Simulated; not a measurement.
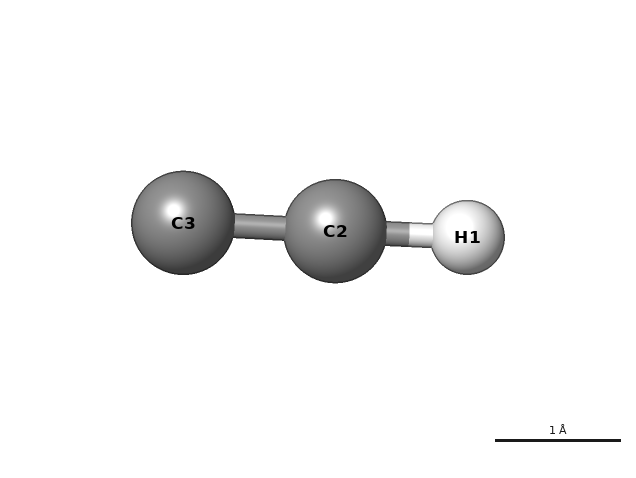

Source: calculation with the program.

The atoms are numbered. The species is neutral and a spin doublet. Geometry: a fixed input geometry, not necessarily a minimum.

Give the bond lengths.

```csv
bond,length (Å)
H1–C2,1.062
C2–C3,1.220
```
